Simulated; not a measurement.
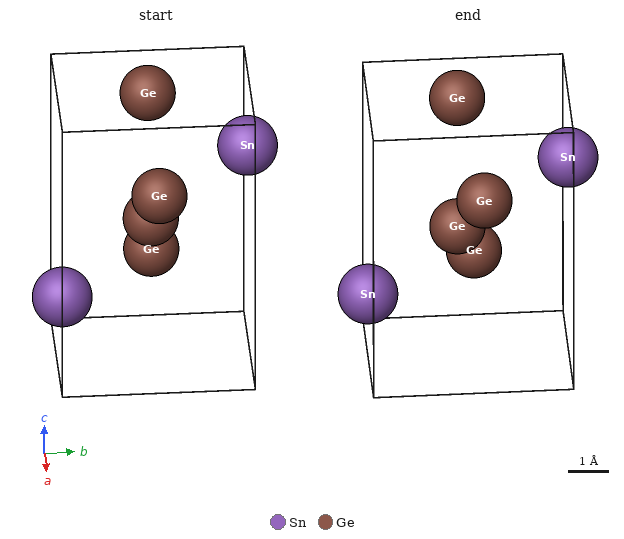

The structure of crystalline SnGe2 (a generated structure, set up in P1) (coarse preliminary run) before (left) and after (right) a relaxation, at one scale.

Style: spheres-only. Shown: the cell of the calculation, from a free direction.

Level of theory: DFT PBE, scalar-relativistic, plane waves, PAW. Set-up: plane-wave cutoff 420 eV; k-point mesh 6 × 4 × 4; occupations gaussian; smearing width 0.2 eV; no spin polarisation; cell and atoms relaxed; force threshold 0.025 eV/Å; at most 60 steps.

What changed between the two?

Answer. After 5 accepted moves (6 points after the start) the energy has fallen by 0.361 eV per cell of the calculation. Largest force component: 0.82 eV/Å at the start, 0.011 eV/Å at the end. Pressure: 1.88 GPa at the start and 0.05 GPa at the end. At 1 point the geometry stayed and the basis and grid were re-selected for the new cell (energy shift of 0.4 meV per cell of the calculation at most each time). The largest move relative to the cell is that of a Ge atom, 0.30 Å along [2 3 1]. Largest moves by element: Ge 0.30 Å, Sn 0.20 Å. The volume changes by +1.1 %, with a 3.780 → 3.800 Å (+0.5 %), b 4.885 → 5.069 Å (+3.8 %), c 7.857 → 7.613 Å (−3.1 %), α 89.6° → 89.7°, γ 89.3° → 90.0°. Some distances before and after: Ge–Sn 2.993 → 3.400 Å, Ge–Sn 3.002 → 3.381 Å, Ge–Ge 3.078 → 2.746 Å, Ge–Sn 3.124 → 3.399 Å. Bond angles that change, for instance: Ge–Ge–Ge 174.9° → 156.8°, Ge–Ge–Ge 174.0° → 156.9°, Ge–Ge–Ge 172.9° → 156.8°. Within 0.06 Å the space group is P1 at the start and P-4m2 at the end; at a tighter tolerance it can be lower. Cost: 7.5 min on 1 thread of Intel(R) Xeon(R) Processor @ 2.50GHz (Skylake/Cascade Lake) (shared host), peak memory 0.59 GiB.
